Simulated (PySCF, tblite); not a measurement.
**C₇H₁₄B₂: geometry, infrared bands and NMR shifts**

What infrared bands and NMR shifts should C₇H₁₄B₂ (`C=C1C[C@H]1BCB(C)C`) show?

Programs: tblite 0.8.0 and PySCF 2.14.0, with density-fitted response routines of our own. Each step states its level of theory. These are calculated values for one molecule in the gas phase, unless marked as measured. Atoms count from 0, in the outputs and in this text.

**1. The starting structure**

23 atoms, charge 0, multiplicity 1; geometry from: force field or distance geometry start.

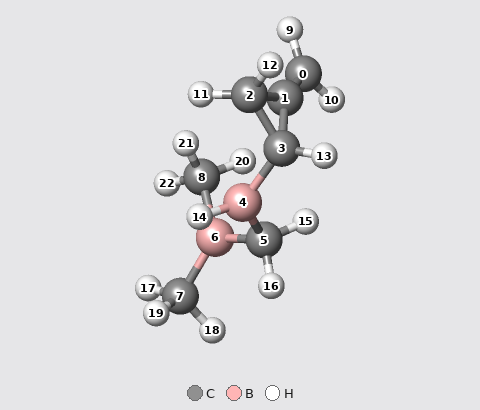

The starting geometry (carbon grey, boron pink, hydrogen white), atoms numbered; sticks join atoms by distance.

**2. Geometry optimisation with GFN2-xTB**

What the job is given:

```
{"job": {"kind": "relax", "xc": "GFN2-xTB", "basis": "xTB"}, "charge": 0, "multiplicity": 1}
C      2.279400     1.324400    -0.900700
C      2.169000     0.019000    -0.726200
C      2.659300    -1.307000    -0.100300
C      1.501000    -1.332100    -0.966600
B      0.083900    -1.443000    -0.226300
C     -1.126800    -0.500400    -0.673000
B     -1.626800     0.367600     0.567300
C     -3.072600     0.104000     1.176000
C     -0.690500     1.502800     1.181800
H      3.057800     1.884700    -0.408000
H      1.552100     1.837800    -1.534700
H      2.490200    -1.326300     0.998700
H      3.599800    -1.642400    -0.545600
H      1.642200    -1.695100    -2.003600
H     -0.089700    -2.254600     0.600400
H     -0.807200     0.182400    -1.475200
H     -1.947200    -1.136100    -1.040100
H     -3.284100     0.777100     2.021600
H     -3.841000     0.268800     0.388200
H     -3.137800    -0.948100     1.533400
H     -0.458600     2.252500     0.394200
H      0.244300     1.058600     1.560500
H     -1.201600     2.032400     2.029600
```

On the command line:

```bash
$ OMP_NUM_THREADS=1 python probes_run.py task.json out
```

One launch serves the whole session: the jobs run in the order shown.

The log of the run:

```text
step      E/eV     max force
  0    -666.11989    2.861
  1    -666.41497    1.412
  2    -666.55267    0.922
  3    -666.58453    1.126
  4    -666.60269    0.341
  5    -666.60966    0.228
  6    -666.61882    0.328
  7    -666.62332    0.317
  8    -666.62711    0.154
  9    -666.62975    0.135
 10    -666.63276    0.160
 11    -666.63505    0.146
 12    -666.63707    0.134
 13    -666.63914    0.139
 14    -666.64140    0.140
 15    -666.64363    0.134
 16    -666.64573    0.102
 17    -666.64792    0.102
 18    -666.65032    0.127
 19    -666.65233    0.111
 20    -666.65362    0.100
 21    -666.65455    0.095
 22    -666.65547    0.088
 23    -666.65628    0.092
 24    -666.65678    0.056
 25    -666.65705    0.037
 26    -666.65731    0.048
 27    -666.65769    0.072
 28    -666.65815    0.067
 29    -666.65860    0.045
 30    -666.65902    0.051
 31    -666.65948    0.060
 32    -666.65999    0.080
 33    -666.66042    0.064
 34    -666.66070    0.029
 35    -666.66090    0.032
 36    -666.66109    0.043
 37    -666.66128    0.044
 38    -666.66145    0.033
 39    -666.66162    0.039
 40    -666.66187    0.052
 41    -666.66224    0.069
 42    -666.66273    0.074
 43    -666.66323    0.057
 44    -666.66367    0.045
 45    -666.66409    0.054
 46    -666.66458    0.069
 47    -666.66519    0.082
 48    -666.66588    0.066
 49    -666.66654    0.055
 50    -666.66710    0.050
 51    -666.66754    0.051
 52    -666.66790    0.043
 53    -666.66819    0.036
 54    -666.66842    0.035
 55    -666.66867    0.037
 56    -666.66896    0.048
 57    -666.66932    0.055
 58    -666.66973    0.057
 59    -666.67012    0.045
 60    -666.67041    0.046
 61    -666.67063    0.036
 62    -666.67085    0.037
 63    -666.67112    0.045
 64    -666.67148    0.058
 65    -666.67194    0.064
 66    -666.67245    0.053
 67    -666.67296    0.051
 68    -666.67345    0.061
 69    -666.67395    0.060
 70    -666.67445    0.054
 71    -666.67506    0.057
 72    -666.67588    0.068
 73    -666.67765    0.131
 74    -666.67911    0.138
 75    -666.68125    0.099
 76    -666.68311    0.103
 77    -666.68501    0.098
 78    -666.68683    0.115
 79    -666.68693    0.163
 80    -666.68966    0.097
 81    -666.69066    0.091
 82    -666.69386    0.135
 83    -666.69534    0.135
 84    -666.69844    0.093
 85    -666.70000    0.084
 86    -666.70102    0.091
 87    -666.70219    0.125
 88    -666.70365    0.110
 89    -666.70621    0.076
 90    -666.70755    0.090
 91    -666.70944    0.100
 92    -666.71106    0.120
 93    -666.71267    0.097
 94    -666.71421    0.071
 95    -666.71521    0.066
 96    -666.71615    0.076
 97    -666.71764    0.075
 98    -666.71901    0.080
 99    -666.72039    0.069
100    -666.72141    0.074
101    -666.72226    0.064
102    -666.72318    0.071
103    -666.72423    0.072
104    -666.72518    0.087
105    -666.72635    0.082
106    -666.72776    0.079
107    -666.72967    0.134
108    -666.73213    0.172
109    -666.73533    0.140
110    -666.73847    0.134
111    -666.73923    0.225
112    -666.74333    0.143
113    -666.74625    0.126
114    -666.75412    0.139
115    -666.75704    0.163
116    -666.76116    0.174
117    -666.76502    0.146
118    -666.76919    0.139
119    -666.77198    0.104
120    -666.77210    0.291
121    -666.77654    0.115
122    -666.77865    0.089
123    -666.78360    0.127
124    -666.78644    0.105
125    -666.79062    0.144
126    -666.79343    0.169
127    -666.79429    0.170
128    -666.79804    0.154
129    -666.80004    0.100
130    -666.80285    0.083
131    -666.80423    0.088
132    -666.80578    0.098
133    -666.80802    0.094
134    -666.81090    0.097
135    -666.81319    0.092
136    -666.81459    0.112
137    -666.81507    0.113
138    -666.81634    0.065
139    -666.81705    0.069
140    -666.81793    0.056
141    -666.81877    0.057
142    -666.81958    0.075
143    -666.82045    0.065
144    -666.82122    0.091
145    -666.82177    0.060
146    -666.82211    0.068
147    -666.82250    0.038
148    -666.82274    0.029
149    -666.82300    0.029
150    -666.82324    0.037
151    -666.82349    0.034
152    -666.82388    0.037
153    -666.82437    0.038
154    -666.82487    0.051
155    -666.82525    0.033
156    -666.82550    0.030
157    -666.82568    0.025
158    -666.82585    0.056
159    -666.82604    0.035
160    -666.82625    0.034
161    -666.82646    0.037
162    -666.82662    0.031
163    -666.82686    0.033
164    -666.82710    0.032
165    -666.82729    0.042
166    -666.82746    0.047
167    -666.82764    0.047
168    -666.82784    0.031
169    -666.82807    0.034
170    -666.82832    0.039
171    -666.82859    0.037
172    -666.82881    0.034
173    -666.82909    0.033
174    -666.82939    0.034
175    -666.82976    0.042
176    -666.83019    0.045
177    -666.83083    0.042
178    -666.83150    0.051
179    -666.83224    0.059
180    -666.83301    0.062
181    -666.83383    0.079
182    -666.83414    0.092
183    -666.83535    0.066
184    -666.83616    0.054
185    -666.83710    0.041
186    -666.83796    0.065
187    -666.83864    0.082
188    -666.83928    0.077
189    -666.83989    0.076
190    -666.84060    0.052
191    -666.84133    0.067
192    -666.84182    0.039
193    -666.84226    0.042
194    -666.84273    0.039
195    -666.84316    0.050
196    -666.84361    0.047
197    -666.84400    0.064
198    -666.84451    0.065
199    -666.84490    0.045
200    -666.84529    0.040
201    -666.84549    0.038
202    -666.84575    0.034
203    -666.84593    0.032
204    -666.84613    0.037
205    -666.84632    0.028
206    -666.84655    0.036
207    -666.84670    0.025
208    -666.84683    0.021
209    -666.84693    0.027
210    -666.84706    0.019
211    -666.84716    0.015
212    -666.84722    0.014
213    -666.84726    0.017
214    -666.84731    0.019
215    -666.84737    0.016
216    -666.84742    0.019
217    -666.84746    0.013
218    -666.84750    0.016
219    -666.84753    0.017
220    -666.84757    0.014
221    -666.84759    0.013
222    -666.84762    0.013
223    -666.84766    0.013
224    -666.84771    0.012
225    -666.84775    0.013
226    -666.84780    0.014
227    -666.84784    0.013
228    -666.84788    0.011
229    -666.84792    0.011
230    -666.84798    0.015
231    -666.84804    0.018
232    -666.84812    0.020
233    -666.84820    0.021
234    -666.84828    0.017
235    -666.84835    0.018
236    -666.84841    0.017
237    -666.84849    0.022
238    -666.84856    0.023
239    -666.84862    0.016
240    -666.84867    0.015
241    -666.84871    0.013
242    -666.84874    0.013
243    -666.84878    0.014
244    -666.84882    0.016
245    -666.84887    0.015
246    -666.84894    0.018
247    -666.84907    0.028
248    -666.84929    0.041
249    -666.84958    0.055
250    -666.85006    0.075
251    -666.85055    0.081
252    -666.85164    0.090
253    -666.85251    0.084
254    -666.85347    0.076
255    -666.85382    0.143
256    -666.85488    0.052
257    -666.85552    0.049
258    -666.85679    0.101
259    -666.85767    0.087
260    -666.85851    0.084
261    -666.85912    0.075
262    -666.85975    0.058
263    -666.86016    0.056
264    -666.86008    0.057
265    -666.86053    0.057
266    -666.86068    0.044
267    -666.86083    0.031
268    -666.86103    0.030
269    -666.86113    0.025
270    -666.86127    0.028
271    -666.86139    0.022
272    -666.86147    0.024
273    -666.86154    0.016
274    -666.86159    0.018
275    -666.86163    0.013
276    -666.86167    0.015
277    -666.86171    0.019
278    -666.86174    0.017
279    -666.86178    0.016
280    -666.86182    0.012
281    -666.86186    0.012
282    -666.86190    0.014
283    -666.86193    0.012
284    -666.86195    0.013
285    -666.86198    0.010
286    -666.86202    0.013
287    -666.86204    0.010
```

Run time: 4 s. Hardware: 1 thread of Arm Neoverse N1, shared host; peak memory 0.18 GiB.

Relaxation path: (not every step is listed)

| step | energy from step 0 (eV) | largest force (eV/Å) |
| --- | --- | --- |
| 0 | 0.0000 | 2.8614 |
| 1 | -0.2951 | 1.4120 |
| 2 | -0.4328 | 0.9223 |
| 3 | -0.4646 | 1.1264 |
| 4 | -0.4828 | 0.3414 |
| 5 | -0.4898 | 0.2283 |
| 6 | -0.4989 | 0.3277 |
| 7 | -0.5034 | 0.3175 |
| 8 | -0.5072 | 0.1536 |
| 35 | -0.5410 | 0.0322 |
| 62 | -0.5510 | 0.0369 |
| 89 | -0.5863 | 0.0765 |
| 116 | -0.6413 | 0.1739 |
| 143 | -0.7006 | 0.0653 |
| 170 | -0.7084 | 0.0389 |
| 197 | -0.7241 | 0.0640 |
| 224 | -0.7278 | 0.0118 |
| 251 | -0.7307 | 0.0810 |
| 278 | -0.7418 | 0.0169 |
| 282 | -0.7420 | 0.0136 |
| 283 | -0.7420 | 0.0120 |
| 284 | -0.7421 | 0.0134 |
| 285 | -0.7421 | 0.0105 |
| 286 | -0.7421 | 0.0133 |
| 287 | -0.7421 | 0.0100 |

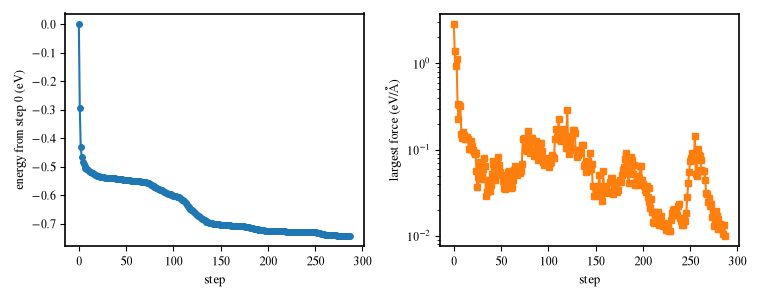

Energy and largest force along the relaxation.

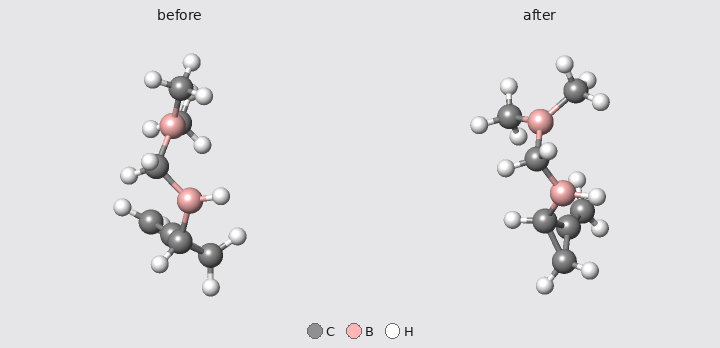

Before and after, at one scale.

Close pairs (by a distance rule), those that changed most:

| bond | before (Å) | after (Å) | change (Å) |
| --- | --- | --- | --- |
| C1–C2 | 1.546 | 1.450 | -0.096 |
| C2–C3 | 1.447 | 1.538 | +0.091 |
| C3–B4 | 1.603 | 1.546 | -0.056 |
| C1–C3 | 1.526 | 1.485 | -0.042 |
| C8–H22 | 1.123 | 1.088 | -0.035 |
| C2–H11 | 1.112 | 1.081 | -0.031 |
| C7–H19 | 1.113 | 1.087 | -0.026 |
| B4–C5 | 1.598 | 1.574 | -0.024 |

The final coordinates are the input of the step that follows.

**3. Vibrational analysis with GFN2-xTB**

What the job is given:

```
{"job": {"kind": "ir", "xc": "GFN2-xTB", "basis": "xTB"}, "charge": 0, "multiplicity": 1}
C      2.718501     0.706876     0.815699
C      2.342964    -0.158298    -0.088501
C      2.639071    -1.288416    -0.947362
C      1.241154    -0.647065    -0.955028
B      0.039432    -1.325400    -0.257584
C     -1.430701    -0.889069    -0.612535
B     -1.746579     0.365591     0.298130
C     -2.340673     0.168818     1.746238
C     -1.422342     1.819599    -0.224774
H      3.722732     0.711935     1.209537
H      2.044085     1.453340     1.204044
H      2.737487    -2.267704    -0.500258
H      3.269663    -1.138728    -1.813103
H      1.047298    -0.009138    -1.813284
H      0.241928    -2.115089     0.586721
H     -1.510668    -0.624403    -1.666182
H     -2.130557    -1.695542    -0.397973
H     -1.929233     0.876771     2.463896
H     -3.415302     0.355875     1.723268
H     -2.203854    -0.834324     2.142367
H     -1.621469     1.954943    -1.285724
H     -0.354809     2.000241    -0.093538
H     -1.942883     2.606170     0.317487
```

The log of the run:

```text
mode    cm-1     km/mol
  1      14.9      0.13
  2      32.3      0.21
  3      44.8      0.06
  4      58.4      0.54
  5      88.0      1.67
  6     121.2      0.26
  7     193.7      0.47
  8     212.6      0.29
  9     293.6      0.69
 10     304.9      0.29
 11     331.3      2.42
 12     347.8      1.23
 13     389.7      0.69
 14     402.8      1.13
 15     646.5      3.15
 16     668.3      9.03
 17     703.9     17.17
 18     737.0     10.16
 19     782.7      6.82
 20     803.2      0.69
 21     854.7     30.71
 22     858.8     59.29
 23     868.3     13.63
 24     871.0     26.12
 25     876.9      3.83
 26     931.5     25.29
 27     949.5      2.73
 28     974.8     15.93
 29    1011.7    111.66
 30    1042.4      5.12
 31    1046.3     13.92
 32    1077.3    438.53
 33    1094.7     41.74
 34    1098.0     13.50
 35    1128.7    104.90
 36    1156.7    171.31
 37    1171.6    128.87
 38    1188.5     73.02
 39    1297.7    137.87
 40    1384.2     41.04
 41    1389.4     13.92
 42    1415.4      1.18
 43    1440.0      4.97
 44    1480.0      1.01
 45    1487.0      1.82
 46    1489.1      0.66
 47    1496.0      1.71
 48    1504.0      0.10
 49    1886.5     62.20
 50    2609.5    140.33
 51    2992.1      9.17
 52    2992.5     24.60
 53    2996.1     20.30
 54    2998.7     59.21
 55    3004.2     52.73
 56    3019.0     15.47
 57    3026.5     71.73
 58    3031.8     24.96
 59    3038.9     42.64
 60    3062.6     36.39
 61    3070.2     30.64
 62    3076.8     25.33
 63    3091.9     43.59
```

Run time: 1.6 s. Hardware: 1 thread of Arm Neoverse N1, shared host; peak memory 0.19 GiB.

The strongest bands and the atoms that carry them (share of the mass-weighted mode):

| cm⁻¹ | km/mol | atoms |
| --- | --- | --- |
| 1012 | 111.7 | H15 18 %, B4 16 %, C5 15 %, H16 14 % |
| 1077 | 438.5 | H15 18 %, H16 15 %, C1 14 %, C5 11 % |
| 1129 | 104.9 | B4 19 %, C2 17 %, C3 15 %, H14 10 % |
| 1157 | 171.3 | B6 57 % |
| 1172 | 128.9 | H13 40 %, B6 13 %, B4 13 % |
| 1188 | 73.0 | B6 45 %, H15 14 % |
| 1298 | 137.9 | C3 38 %, H13 29 %, B4 14 % |
| 2610 | 140.3 | H14 92 % |

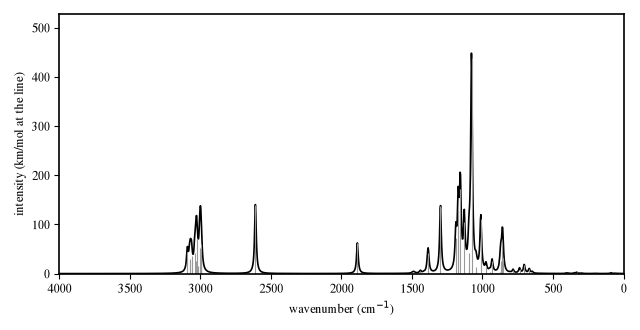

The infrared spectrum from these modes, unscaled. Lines are broadened to a width of 14 cm⁻¹ (Lorentzian).

(Continued in part 2 of 2.)
